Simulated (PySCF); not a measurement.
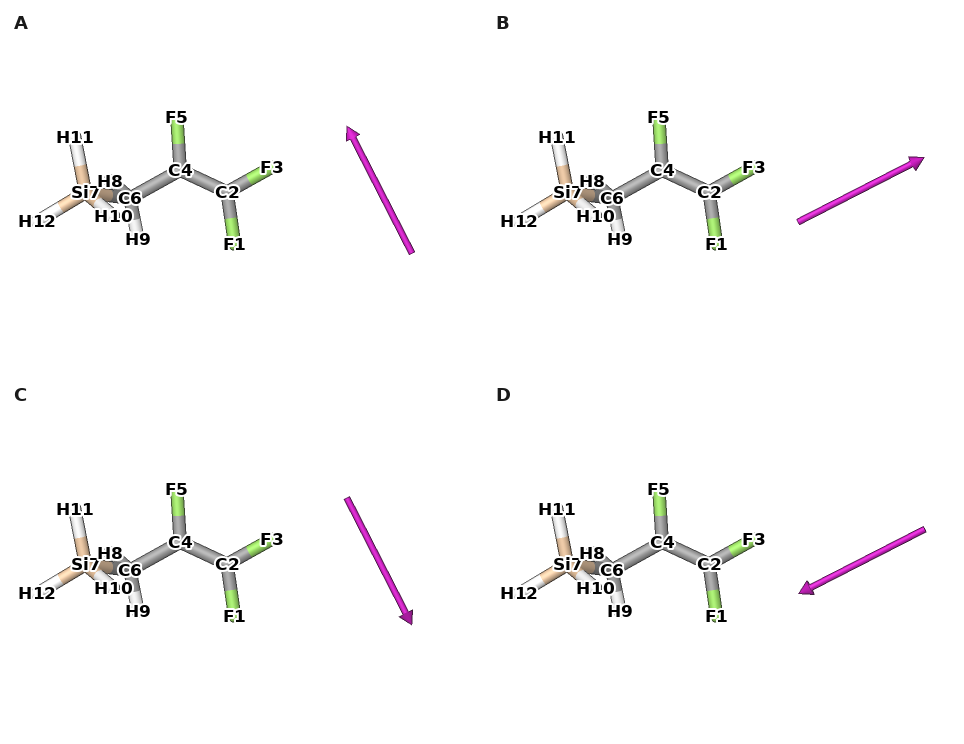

The same molecule four times, each with an arrow. Computed geometry: GFN2-xTB optimisation. No frequency run is at hand to confirm it as a minimum. Method: B3LYP/pcJ-1, gas phase (PySCF 2.14.0).

Question: Which arrow points along the dipole moment, from the negative to the positive end?

Answer: D. The dipole moment is 2.01 D; it points from the side of F3 to the side of H12 (the outermost atoms at the two ends).

The geometry is semi-empirical. Around Si such bond lengths and angles can be off by a tenth of an ångström or more and by several degrees, and values that hang on the shape move with them.

Timing: the B3LYP/pcJ-1 indirect spin-spin coupling run behind this needed 73 s of wall time on one thread of Arm Neoverse V1. Shared host.
